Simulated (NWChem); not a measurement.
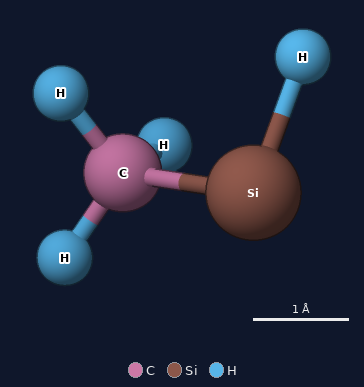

**Figure 1.** The input geometry (ball-and-stick view, seen at a tilt). Bond lengths as drawn: C–H 1.09 to 1.10 Å, C–Si 1.89 Å and H–Si 1.53 Å.

## Single-point calculation of CH4Si

CH4Si, computed with TPSS/6-31+G*, RKS, dispersion D3(BJ) (NWChem 7.3.0).

Input file:
```
start ch4si
title "CH4Si TPSS"
memory total 2200 mb
charge 0
geometry units angstrom noautosym nocenter noautoz
C      0.591130    -0.629770    -4.340720
Si    -0.502280     0.899140    -4.559820
H      1.007850    -0.644170    -3.325450
H      1.407280    -0.693940    -5.061330
H     -0.024930    -1.535170    -4.417370
H     -1.423560     0.546920    -3.389030
end
basis spherical bse
C library 6-31+G*
Si library 6-31+G*
H library 6-31+G*
end
dft
xc xtpss03 ctpss03
disp vdw 4
grid fine
convergence energy 1e-08
iterations 100
mulliken
noprint "final vectors analysis"
end
task dft energy
```

Hardware: 1 thread of AMD EPYC (Zen 3), 16 GiB of memory available, shared host.

Run as:
```bash
nwchem ch4si.nw > ch4si.out
```

Output:
```
Northwest Computational Chemistry Package (NWChem) 7.3.0
             --------------------------------------------------------

           Job information
           ---------------

    nwchem branch   = 7.3.0
    use scalapack   = T
    input           = ch4si.nw
    prefix          = ch4si.
    data base       = ./ch4si.db
    status          = startup
    nproc           =        1

           Memory information
           ------------------

    heap     =     72089598 doubles =      550.0 Mbytes
    stack    =     72089595 doubles =      550.0 Mbytes
    global   =    144179200 doubles =     1100.0 Mbytes (distinct from heap & stack)
    total    =    288358393 doubles =     2200.0 Mbytes
    verify   = yes
    hardfail = no

           Directory information
           ---------------------

  0 permanent = .
  0 scratch   = .

                                NWChem Input Module
                                -------------------

                                    CH4Si TPSS
                                    ----------

 Scaling coordinates for geometry "geometry" by  1.889725989
 (inverse scale =  0.529177249)

                             Geometry "geometry" -> ""
                             -------------------------

 Output coordinates in angstroms (scale by  1.889725989 to convert to a.u.)

  No.       Tag          Charge          X              Y              Z
 ---- ---------------- ---------- -------------- -------------- --------------
    1 C                    6.0000     0.59113000    -0.62977000    -4.34072000
    2 Si                  14.0000    -0.50228000     0.89914000    -4.55982000
    3 H                    1.0000     1.00785000    -0.64417000    -3.32545000
    4 H                    1.0000     1.40728000    -0.69394000    -5.06133000
    5 H                    1.0000    -0.02493000    -1.53517000    -4.41737000
    6 H                    1.0000    -1.42356000     0.54692000    -3.38903000

      Atomic Mass
      -----------

      C                 12.000000
      Si                27.976930
      H                  1.007825

 Effective nuclear repulsion energy (a.u.)      48.6036822131

            Nuclear Dipole moment (a.u.)
            ----------------------------
        X                 Y               Z
 ---------------- ---------------- ----------------
    -4.7592749022    12.2510557894  -200.4526464441

            XYZ format geometry
            -------------------
     6
 geometry
 C                     0.59113000    -0.62977000    -4.34072000
 Si                   -0.50228000     0.89914000    -4.55982000
 H                     1.00785000    -0.64417000    -3.32545000
 H                     1.40728000    -0.69394000    -5.06133000
 H                    -0.02493000    -1.53517000    -4.41737000
 H                    -1.42356000     0.54692000    -3.38903000

 ==============================================================================
                                internuclear distances
 ------------------------------------------------------------------------------
       center one      |      center two      | atomic units |  angstroms
 ------------------------------------------------------------------------------
    2 Si               |   1 C                |     3.57609  |     1.89238
    3 H                |   1 C                |     2.07409  |     1.09756
    4 H                |   1 C                |     2.06101  |     1.09064
    5 H                |   1 C                |     2.07453  |     1.09780
    6 H                |   2 Si               |     2.89293  |     1.53087
 ------------------------------------------------------------------------------
                         number of included internuclear distances:          5
 ==============================================================================

 ==============================================================================
                                 internuclear angles
 ------------------------------------------------------------------------------
        center 1       |       center 2       |       center 3       |  degrees
 ------------------------------------------------------------------------------
    2 Si               |   1 C                |   3 H                |   109.70
    2 Si               |   1 C                |   4 H                |   113.79
    2 Si               |   1 C                |   5 H                |   109.51
    3 H                |   1 C                |   4 H                |   109.04
    3 H                |   1 C                |   5 H                |   105.48
    4 H                |   1 C                |   5 H                |   108.98
    1 C                |   2 Si               |   6 H                |    94.20
 ------------------------------------------------------------------------------
                            number of included internuclear angles:          7
 ==============================================================================

                      Basis "ao basis" -> "" (spherical)
                      -----
  [basis functions not shown]

 Summary of "ao basis" -> "" (spherical)
 ------------------------------------------------------------------------------
       Tag                 Description            Shells   Functions and Types
 ---------------- ------------------------------  ------  ---------------------
 C                          6-31+G*                  8       18   4s3p1d
 Si                         6-31+G*                 10       22   5s4p1d
 H                          6-31+G*                  2        2   2s

                                 NWChem DFT Module
                                 -----------------

                                    CH4Si TPSS

 Summary of "ao basis" -> "ao basis" (spherical)
 ------------------------------------------------------------------------------
       Tag                 Description            Shells   Functions and Types
 ---------------- ------------------------------  ------  ---------------------
 C                          6-31+G*                  8       18   4s3p1d
 Si                         6-31+G*                 10       22   5s4p1d
 H                          6-31+G*                  2        2   2s

  Caching 1-el integrals
  itol2e modified to match energy
  convergence criterion.
  tol_rho modified to match energy
  convergence criterion.

            General Information
            -------------------
          SCF calculation type: DFT
          Wavefunction type:  closed shell.
          No. of atoms     :     6
          No. of electrons :    24
           Alpha electrons :    12
            Beta electrons :    12
          Charge           :     0
          Spin multiplicity:     1
          Use of symmetry is: off; symmetry adaption is: off
          Maximum number of iterations: 100
          AO basis - number of functions:    48
                     number of shells:    26
          Convergence on energy requested:  1.00D-08
          Convergence on density requested:  1.00D-05
          Convergence on gradient requested:  5.00D-04

              XC Information
              --------------
                  TPSS metaGGA Exchange Functional  1.000
             TPSS03 metaGGA Correlation Functional  1.000

             Grid Information
             ----------------
          Grid used for XC integration:  fine
          Radial quadrature: Mura-Knowles
          Angular quadrature: Lebedev.
          Tag              B.-S. Rad. Rad. Pts. Rad. Cut. Ang. Pts.
          ---              ---------- --------- --------- ---------
          C                   0.70       70          12.0       590
          Si                  1.10      123          12.0       770
          H                   0.35       60          10.0       590
          Grid pruning is: on
          Number of quadrature shells:   433
          Spatial weights used:  Erf1

          Convergence Information
          -----------------------
          Convergence aids based upon iterative change in
          total energy or number of iterations.
          Levelshifting, if invoked, occurs when the
          HOMO/LUMO gap drops below (HL_TOL):  1.00D-02
          DIIS, if invoked, will attempt to extrapolate
          using up to (NFOCK): 10 stored Fock matrices.

                    Damping( 0%)  Levelshifting(0.5)       DIIS
                  --------------- ------------------- ---------------
          dE  on:    start            ASAP                start
          dE off:    2 iters        100 iters           100 iters

      Screening Tolerance Information
      -------------------------------
          Density screening/tol_rho:  1.00D-11
          AO Gaussian exp screening on grid/accAOfunc:  18
          CD Gaussian exp screening on grid/accCDfunc:  20
          XC Gaussian exp screening on grid/accXCfunc:  20
          Schwarz screening/accCoul:  1.00D-09

      Dispersion Parameters
      ---------------------

           DFT-D3BJ Model
          s6 scale factor  :        1.000000000000
          s8 scale factor  :        1.943500000000
          a1 parameter     :        0.453500000000
          a2 parameter     :        4.475200000000
              vdW contrib  :       -0.004061335025

      Superposition of Atomic Density Guess
      -------------------------------------

 Sum of atomic energies:        -328.47419999

      Non-variational initial energy
      ------------------------------

 Total energy =    -329.187737
 1-e energy   =    -548.997012
 2-e energy   =     171.205593
 HOMO         =      -0.219190
 LUMO         =      -0.075756

   Time after variat. SCF:      0.2

     ---------------------------------------------
      Total Density - Mulliken Population Analysis
     ---------------------------------------------

    Atom       Charge   Shell Charges
 -----------   ------   -------------------------------------------------------
    1 C    6     7.21   2.00  0.73  2.15  0.75  1.45  0.07  0.04  0.02
    2 Si  14    13.51   2.00  2.00  5.97  1.17  1.19  0.67  0.35  0.03  0.06  0.07
    3 H    1     0.69   0.45  0.25
    4 H    1     0.71   0.46  0.25
    5 H    1     0.69   0.45  0.25
    6 H    1     1.18   0.49  0.69
   Time prior to 1st pass:      0.2

 Grid_pts file          = ./ch4si.gridpts.0
 Record size in doubles =  12289        No. of grid_pts per rec  =   3070
 Max. records in memory =    121        Max. recs in file   = *********

           Memory utilization after 1st SCF pass:
           Heap Space remaining (MW):       37.04            37044958
          Stack Space remaining (MW):       72.09            72089164

   convergence    iter        energy       DeltaE   RMS-Dens  Diis-err    time
 ---------------- ----- ----------------- --------- --------- ---------  ------
 d= 0,ls=0.0,diis     1   -329.9316536013 -3.79D+02  1.13D-02  1.45D-01     0.9
 d= 0,ls=0.0,diis     2   -329.9411020956 -9.45D-03  8.44D-03  7.09D-02     1.5
 d= 0,ls=0.0,diis     3   -329.9482982759 -7.20D-03  2.80D-03  2.56D-02     2.1
 d= 0,ls=0.0,diis     4   -329.9520659033 -3.77D-03  5.56D-04  2.29D-04     2.7
 d= 0,ls=0.0,diis     5   -329.9521151313 -4.92D-05  7.99D-05  5.40D-06     3.3
 d= 0,ls=0.0,diis     6   -329.9521160922 -9.61D-07  2.71D-05  4.63D-07     3.9
 d= 0,ls=0.0,diis     7   -329.9521161821 -8.99D-08  5.39D-06  1.26D-08     4.5
 d= 0,ls=0.0,diis     8   -329.9521161853 -3.18D-09  4.92D-07  1.45D-10     5.2

         Total DFT energy =     -329.952116185254
      One electron energy =     -550.914421130224
           Coulomb energy =      200.168281999187
    Exchange-Corr. energy =      -27.805597932306
 Nuclear repulsion energy =       48.603682213114

    Dispersion correction =       -0.004061335025

 Numeric. integr. density =       23.999999565920

     Total iterative time =      5.0s

     ---------------------------------------------
      Total Density - Mulliken Population Analysis
     ---------------------------------------------

    Atom       Charge   Shell Charges
 -----------   ------   -------------------------------------------------------
    1 C    6     6.82   2.00  0.66  2.11  0.76  1.23  0.02  0.03  0.02
    2 Si  14    13.73   2.00  2.00  5.96  1.17  1.46  0.69  0.24  0.08  0.04  0.08
    3 H    1     0.77   0.52  0.25
    4 H    1     0.77   0.53  0.24
    5 H    1     0.77   0.52  0.25
    6 H    1     1.14   0.51  0.63

     -------------------------------------------
      Total Density - Lowdin Population Analysis
     -------------------------------------------

    Atom       Charge   Shell Charges
 -----------   ------   -------------------------------------------------------
    1 C    6     6.87   1.99  0.57  1.92  0.45  1.52  0.11  0.26  0.04
    2 Si  14    13.69   2.00  1.99  5.87  0.90  1.38  0.50  0.66  0.16  0.14  0.11
    3 H    1     0.80   0.48  0.32
    4 H    1     0.81   0.49  0.33
    5 H    1     0.80   0.48  0.32
    6 H    1     1.03   0.50  0.52

 center of mass
 --------------
 x =  -0.25697565 y =   0.65498420 z =  -8.41536413

 moments of inertia (a.u.)
 ------------------
         103.338102942609          62.181601516809          -3.754425069334
          62.181601516809          67.018830323927          11.811275967409
          -3.754425069334          11.811275967409         147.023892372975

     Multipole analysis of the density
     ---------------------------------

     L   x y z        total         alpha         beta         nuclear
     -   - - -        -----         -----         ----         -------
     0   0 0 0     -0.000000    -12.000000    -12.000000     24.000000

     1   1 0 0      0.195395      2.477335      2.477335     -4.759275
     1   0 1 0     -0.429321     -6.340188     -6.340188     12.251056
     1   0 0 1      0.167943    100.310295    100.310295   -200.452646

     2   2 0 0    -16.148158    -27.093468    -27.093468     38.038777
     2   1 1 0      1.256194     20.130451     20.130451    -39.004709
     2   1 0 1     -0.615425    -20.179007    -20.179007     39.742589
     2   0 2 0    -17.806461    -39.704332    -39.704332     61.602202
     2   0 1 1      5.401396     57.006945     57.006945   -108.612494
     2   0 0 2    -19.279893   -852.077015   -852.077015   1684.874137

 Task  times  cpu:        5.1s     wall:        5.1s
 Total times  cpu:        5.2s     wall:        5.2s
```

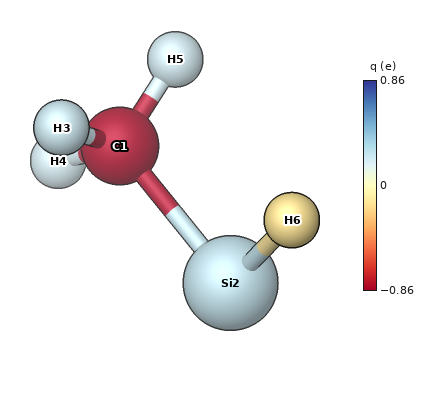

**Figure 2.** Mulliken charges, as the colour of each atom (ball-and-stick view, seen at a tilt; atoms are numbered from 1 in the order of the input). By element: C −0.82, Si +0.27 and H −0.14 to +0.23 e.

Key numbers:

```csv
quantity,value
outcome,converged
total energy,−329.952116 hartree
dispersion energy,−0.004061 hartree
basis functions,48
dipole moment,1.27 D
wall time,6 s
peak memory,0.12 GiB
```
